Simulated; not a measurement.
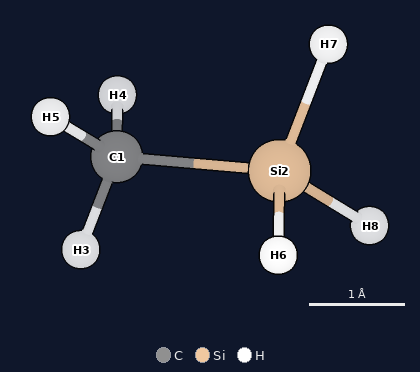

The structure as given in the input (ball-and-stick view, seen at a tilt; atoms are numbered from 1 in the order of the input).

**What a change does: single-point calculation on CH₆Si**

System: CH₆Si.
Method of run 1: RKS r2SCAN-D4/def2-TZVPPD.

The input adds 2 ghost centres (basis functions without nuclei or electrons, not drawn) at the places of a partner molecule, so the energy is that in the basis of the pair. The geometry comes from this level: PBE0-D4/def2-TZVP. Text and figures count atoms from 1; the logs count them from 0 in places.

### Input, run 1
```yaml
crystal:
  periodic: [false, false, false]
  atoms:
    - {symbol: C, position_ang: [0.045396, -0.317903, 1.924607]}
    - {symbol: Si, position_ang: [0.116518, 0.110860, 0.104913]}
    - {symbol: H, position_ang: [-0.667296, -1.125439, 2.106014]}
    - {symbol: H, position_ang: [-0.264453, 0.547067, 2.515228]}
    - {symbol: H, position_ang: [1.024123, -0.641793, 2.285451]}
    - {symbol: H, position_ang: [0.537040, -1.071005, -0.695901]}
    - {symbol: H, position_ang: [1.087561, 1.210571, -0.140024]}
    - {symbol: H, position_ang: [-1.219358, 0.549466, -0.382880]}
basis:
  gaussian:
    orbitals: "def2-TZVPPD.json"
    ghost_atoms:
      - {symbol: N, position_ang: [-0.034169, 0.630004, -3.482823]}
      - {symbol: N, position_ang: [-0.625361, 0.108073, -4.234487]}
hamiltonian: {xc: r2scan, dispersion: d4}
```

Command:
```bash
dft run in.yaml --threads 4 --pin off --events-out ev --progress --plain --max-ram 9574MiB
```

Hardware: 4 threads of Arm Neoverse V2, 23 GiB of memory available, shared host.

### Output (run 1)
```
Functional definition: r2SCAN
  parameter k0 = 0.174
  parameter k1 = 0.065
  parameter a1 = 4.9479
  exchange = r2scan_x(k0 = k0, k1 = k1, a1 = a1)
  correlation = r2scan_c
1187 factors; their error is unknown
mean field evaluation 1: about -9005.1502 eV, gradient 5.4e1 eV
mean field evaluation 2: about -8999.5875 eV, gradient 6.5e1 eV
mean field evaluation 4: about -9011.7126 eV, gradient 1.4e0 eV
mean field evaluation 8: about -9011.6913 eV, gradient 4.6e-1 eV
mean field evaluation 16: about -9011.6915 eV, gradient 1.2e-5 eV
mean field -9011.69152465 eV, -331.1735551870 hartree, gradient 1.2e-5 eV, S^2 0.000000; 0 other end points of the search recorded, 0 dependent functions left out
reference -9011.69153754 eV, -331.1735556608 hartree; 13, 13 occupied and 248, 248 virtual orbitals, 1187 factors
Total energy: -9011.71548426 eV, -331.1744356865 hartree
```

The input of run 2 differs as follows (lines with − go, lines with + come):
```diff
-    - {symbol: C, position_ang: [0.045396, -0.317903, 1.924607]}
-    - {symbol: Si, position_ang: [0.116518, 0.110860, 0.104913]}
-    - {symbol: H, position_ang: [-0.667296, -1.125439, 2.106014]}
-    - {symbol: H, position_ang: [-0.264453, 0.547067, 2.515228]}
-    - {symbol: H, position_ang: [1.024123, -0.641793, 2.285451]}
-    - {symbol: H, position_ang: [0.537040, -1.071005, -0.695901]}
-    - {symbol: H, position_ang: [1.087561, 1.210571, -0.140024]}
-    - {symbol: H, position_ang: [-1.219358, 0.549466, -0.382880]}
+    - {symbol: C, position_ang: [0.060774, -0.335113, 2.104545]}
+    - {symbol: Si, position_ang: [0.131896, 0.093650, 0.284851]}
+    - {symbol: H, position_ang: [-0.651919, -1.142649, 2.285952]}
+    - {symbol: H, position_ang: [-0.249075, 0.529858, 2.695166]}
+    - {symbol: H, position_ang: [1.039500, -0.659003, 2.465388]}
+    - {symbol: H, position_ang: [0.552418, -1.088214, -0.515963]}
+    - {symbol: H, position_ang: [1.102939, 1.193361, 0.039914]}
+    - {symbol: H, position_ang: [-1.203981, 0.532256, -0.202942]}
```

How does run 2 compare with run 1?

The energy is the same within 0.01 kcal/mol.

### Output (run 2)
```
Functional definition: r2SCAN
  parameter k0 = 0.174
  parameter k1 = 0.065
  parameter a1 = 4.9479
  exchange = r2scan_x(k0 = k0, k1 = k1, a1 = a1)
  correlation = r2scan_c
1187 factors; their error is unknown
mean field evaluation 1: about -9005.1502 eV, gradient 5.4e1 eV
mean field evaluation 2: about -8999.5879 eV, gradient 6.5e1 eV
mean field evaluation 4: about -9011.7125 eV, gradient 1.4e0 eV
mean field evaluation 8: about -9011.6912 eV, gradient 4.6e-1 eV
mean field evaluation 16: about -9011.6914 eV, gradient 1.0e-5 eV
mean field -9011.69142990 eV, -331.1735517048 hartree, gradient 1.0e-5 eV, S^2 0.000000; 0 other end points of the search recorded, 0 dependent functions left out
reference -9011.69144273 eV, -331.1735521765 hartree; 13, 13 occupied and 248, 248 virtual orbitals, 1187 factors
Total energy: -9011.71538945 eV, -331.1744322022 hartree
```

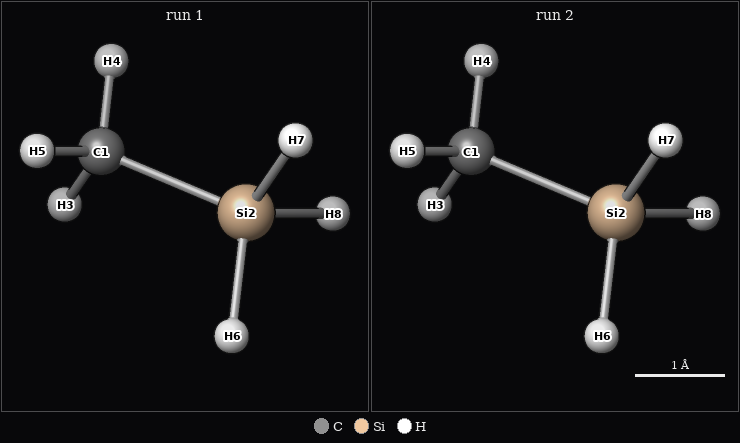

The two input geometries at one scale (ball-and-stick view, seen at a tilt). No atom moves by more than 0.005 Å after the best rigid fit.

### The two runs side by side

| quantity | run 1 | run 2 |
| --- | --- | --- |
| outcome | converged | converged |
| total energy (hartree) | −331.174436 | −331.174432 |
| basis functions | 261 | 261 |
| wall time (shared host) | 2.9 s | 2.9 s |
